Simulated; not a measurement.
# 1T-CrO₂ bilayer from above and from the side

1T-CrO₂ bilayer; a = 2.881 Å in the plane. This is the relaxed structure, by PBE with D3(BJ) dispersion.

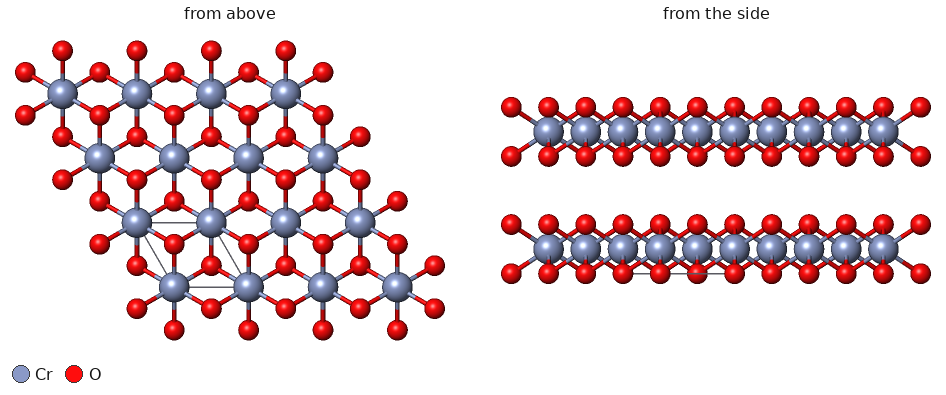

Two layers lie on one another. The gap between them, from the highest nuclei of one to the lowest of the next, measures 2.64 Å, and no bonds cross it. The closest atoms on its two sides are 3.12 Å apart. Each Cr has six O neighbours, 1.92 Å away, at the corners of a distorted octahedron. Seen from above, the upper and lower neighbours of Cr show at different places, turned by about 60°, which tells the octahedron from a prism.

Measured cost: 39 s on 4 threads of Intel Xeon 6975P-C (Granite Rapids), shared host (cell relaxation, PBE-D3(BJ), spin-polarised, CrO2, 6 atoms, k-mesh 12×12×1, cutoff 420 eV).
